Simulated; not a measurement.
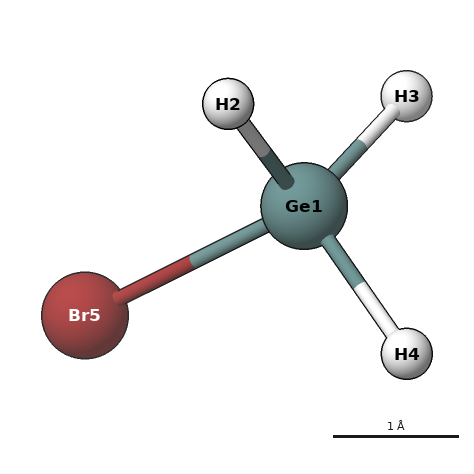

Computed geometry: PBE0-D4/def2-TZVP optimisation.

Give these bond angles: H2–Ge1–H3, H2–Ge1–Br5.

```json
{"angle": "H2–Ge1–H3", "degrees": "111.6"}
{"angle": "H2–Ge1–Br5", "degrees": "107.2"}
```

Timing: the PBE0-D4/def2-TZVP relaxation behind this (5 atoms in its input) needed 8 s (wall time) on 4 threads of Arm Neoverse V1. The host was shared, and the program was a development build.
